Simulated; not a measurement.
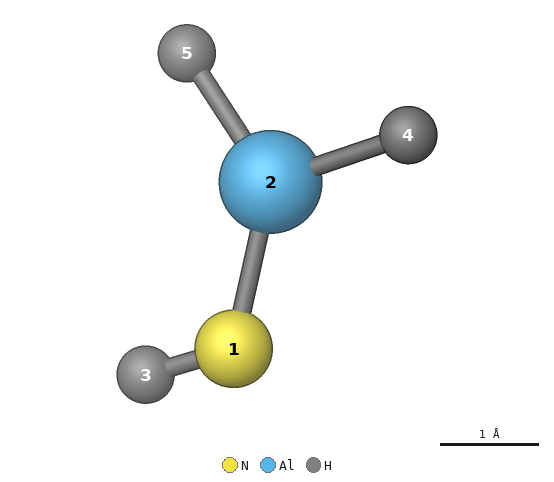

The view is orthographic, and the bar gives the scale. The species has charge −1 and is a spin singlet. The computed structure is the end point of a PBE-D4/def2-SVPD optimisation. No frequency run is at hand to confirm it as a minimum.

Give an XYZ file in the frame of the picture: x to the right, y up, z towards the viewer, origin at the mean of the atomic positions.

```xyz
5
AlH3N
N   -0.16  -1.34   0.00
Al   0.22   0.38   0.09
H   -1.06  -1.60  -0.42
H    1.64   0.86   0.76
H   -0.64   1.70  -0.43
```

Time and hardware: the run behind this (5 atoms in its input) took 5.5 s of wall time on 2 threads of Arm Neoverse V2. The host was shared, and the program was a development build.
